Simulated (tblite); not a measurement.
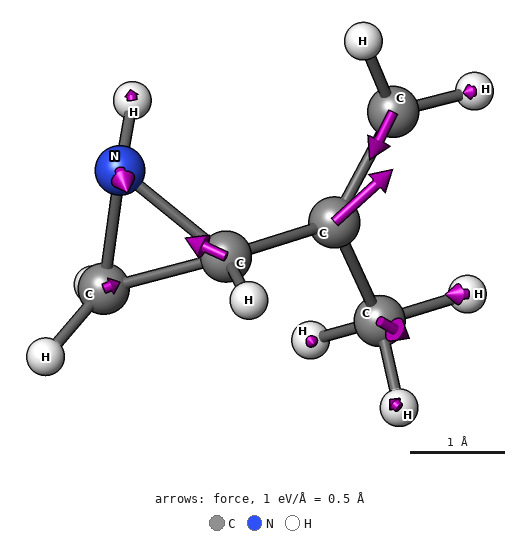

Starting geometry of C₅H₉N with the computed forces as purple arrows. The picture is a ball-and-stick view, seen from a free direction.

Computed with tblite, GFN2-xTB geometry optimisation, gas phase. 

Is this structure relaxed? If not, where do the atoms go?

It isn't relaxed: the largest force vector, on a C atom, is 1.72 eV/Å. The final displacements have little in common with the starting forces (cosine between the two patterns 0.08). After 97 geometry steps the energy has fallen by 0.159 eV. The largest move after the best rigid fit is that of an H atom, 1.51 Å. Largest moves by element: H 1.51 Å, N 0.82 Å, C 0.73 Å. Near-neighbour distances that change, for instance: C–C 1.348 → 1.327 Å, C–H 1.107 → 1.086 Å, C–N 1.465 → 1.449 Å, C–C 1.488 → 1.498 Å. Among the angles between lasting bonds that change: C–C–N 118.1° → 122.2°, N–C–H 116.2° → 120.0°, C–N–H 111.1° → 114.1°. Among other motions, torsion angles change about C–C by about 80°.

Run time: the GFN2-xTB geometry optimisation behind this (15 atoms in its input) took 1.2 s of wall time on one thread of Intel Xeon at 2.5 GHz, with a peak memory of 0.18 GiB. The host was shared with other jobs, which can slow a run.
